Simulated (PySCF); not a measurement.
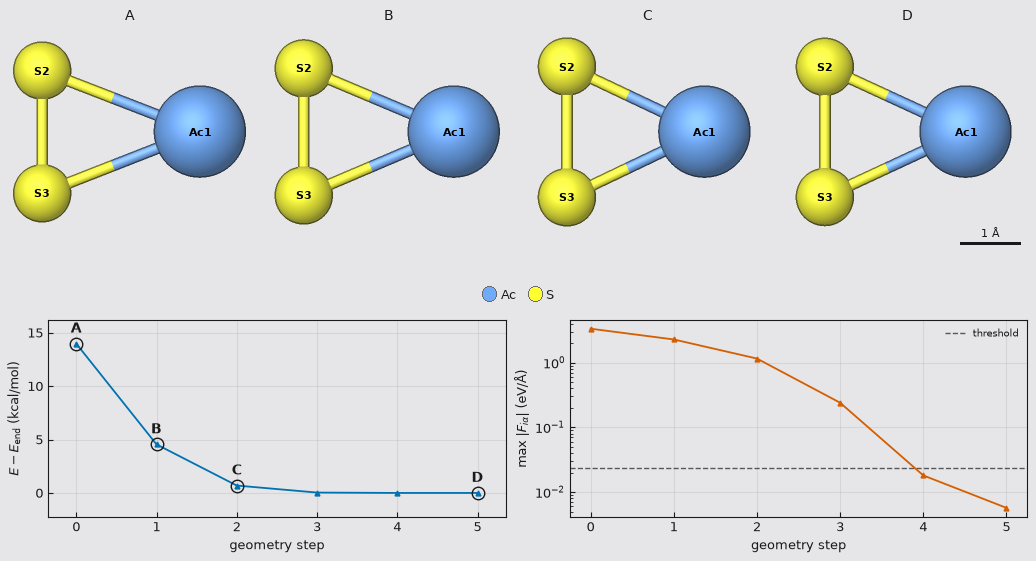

Frames of a relaxation of AcS$_{2}$ (charge +1), marked on the history of the run. The picture is a ball-and-stick view, seen face on.

These are results of PySCF 2.14.0, RKS BP86, Ac Stuttgart RSC 1997 with ECP60, S def2-SVP; non-relativistic Hamiltonian with scalar-relativistic core potentials; density fitting, not measurements.

The input:
```
mol = gto.M(atom='''
Ac     0.00000     0.00000    -0.58579
S      1.03500    -0.00000     2.07981
S     -1.03500     0.00000     2.07981''',
    basis={'Ac': 'Stuttgart RSC 1997', 'S': 'def2-SVP'},
    ecp={'Ac': 'Stuttgart RSC 1997'},
    charge=1, spin=0)
mf = dft.RKS(mol, xc='B88,P86')
mf.grids.atom_grid = (50, 194)  # f atoms: at least (60, 302), unpruned
mf = mf.density_fit()  # Ac AutoAux, S def2-universal-JKFIT
mf.conv_tol = 1e-08; mf.max_cycle = 55
mf.kernel(dm0)
# quasi-Newton relaxation in Cartesian coordinates to a largest gradient under 0.00045 Eh/bohr, steps kept in the point group
```

Launched with:
```bash
OMP_NUM_THREADS=2 python run.py
```

What happens along the run?

The largest move after the best rigid fit is that of Ac1, 0.19 Å. By element the largest moves are Ac 0.19 Å, S 0.11 Å. Some distances before and after: Ac1–S2 2.859 → 2.620 Å, S2–S3 2.070 → 2.197 Å. Among the angles between lasting bonds that change: S2–Ac1–S3 42.4° → 49.6°, Ac1–S3–S2 68.8° → 65.2°. Over 5 geometry steps the energy falls by 14.0 kcal/mol. Largest force component: 3.3 eV/Å at the start, 0.0057 eV/Å at the end. From step 0 to 1: Ac1 moves most (0.09 Å), energy −9.43 kcal/mol. From step 1 to 2: Ac1 moves most (0.14 Å), energy −3.85 kcal/mol. From step 2 to 5: Ac1 moves most (0.04 Å), energy −0.69 kcal/mol.

```tsv
step	E − E(0), kcal/mol	largest force component, eV/Å
0	0.00	3.3432
1	-9.43	2.2801
2	-13.29	1.1561
3	-13.94	0.2400
4	-13.98	0.0181
5	-13.98	0.0057
```

The PySCF run behind this (3 atoms in its input) needed 30 s (wall time) on 2 threads of AMD EPYC 9R45 (Zen 5). The host was shared with other jobs.
